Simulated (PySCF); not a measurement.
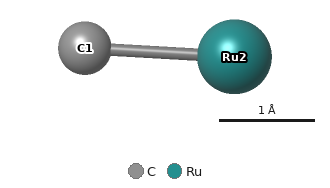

**Figure 1.** The structure as given in the input (ball-and-stick view, seen at an oblique angle; atoms are numbered from 1 in the order of the input). Sticks mark near contacts.

# Run report: CRu (charge +1), single-point calculation

- system: CRu, charge +1, multiplicity 2
- method: UKS PBE-D4/def2-TZVPP (PySCF 2.14.0)

The geometry comes from this level: PBE0-D4/def2-TZVPP.

### Input file
```python
import json, numpy as np
from pyscf import gto, scf, dft, mp, cc, lib
mol = gto.M(atom="""
C     -0.000001     0.000000     0.090437
Ru     0.000001    -0.000000     1.668045
""", basis='def2-TZVPP', ecp={'Ru': 'def2-TZVPP'}, charge=1, spin=1, verbose=3, max_memory=4000)
def mean_field(mol):
    mf = dft.UKS(mol, xc='pbe')
    mf.grids.level = 3
    mf.disp = "d4"
    mf.conv_tol = 1e-9; mf.chkfile = None; mf.max_cycle = 100
    return mf
last = {}
def solved(mol):
    mf = mean_field(mol); mf.kernel(last.get('dm'))
    if not mf.converged: mf = mf.newton().run(mf.mo_coeff, mf.mo_occ).undo_soscf()
    for _ in range(2 if mol.verbose or not last else 0):   # follow an internal instability downhill
        mo, _, stable, _ = mf.stability(return_status=True)
        if stable: break
        mf.kernel(mf.make_rdm1(mo, mf.mo_occ))
        if not mf.converged: mf = mf.newton().run(mf.mo_coeff, mf.mo_occ).undo_soscf()
    assert mf.converged
    last['dm'] = mf.make_rdm1()
    return mf
out = {}
def energy(mol, gradient=False):
    mf = out['mf'] = solved(mol)
    e = mf.e_tot
    out.update(e=e, ref=mf.e_tot)
    if not gradient: return e
    return e, mf.nuc_grad_method().kernel()
print('Total energy: %.8f Eh' % energy(mol))
mf = out.pop('mf')
out['s2'] = mf.spin_square()[0]
out['dipole'] = mf.dip_moment(unit='Debye').tolist()
out['x'] = mol.atom_coords(unit='angstrom').tolist()
json.dump(out, open('result.json', 'w'))
```

Hardware: 2 threads of Intel Xeon @ 2.50GHz (Skylake/Cascade Lake), 12 GiB of memory available, shared host.

Command:
```bash
OMP_NUM_THREADS=2 python input.py
```

### Output
```
WARN: HOMO -0.629062166093591 >= LUMO -0.629062166093591
converged SCF energy = -132.592970757802  <S^2> = 0.76800835  2S+1 = 2.017928
<class 'pyscf.dft.uks.UKS'> wavefunction has an internal instability
converged SCF energy = -132.592978713682  <S^2> = 0.76801022  2S+1 = 2.0179299
<class 'pyscf.dft.uks.UKS'> wavefunction is stable in the internal stability analysis
Total energy: -132.59297871 Eh
WARN: System has nonzero charge 1; the dipole moment is origin-dependent.
Location of origin: [0. 0. 0.]
Dipole moment(X, Y, Z, Debye):  0.00001,  0.00000,  9.21540
```

### Results in brief

- outcome: converged
- total energy: −3608.0388 eV
- ⟨S²⟩: 0.768
- SCF solution under orbital rotations: stable
- wall time: 35 s (CPU time 96 s)
- peak memory: 1.3 GiB
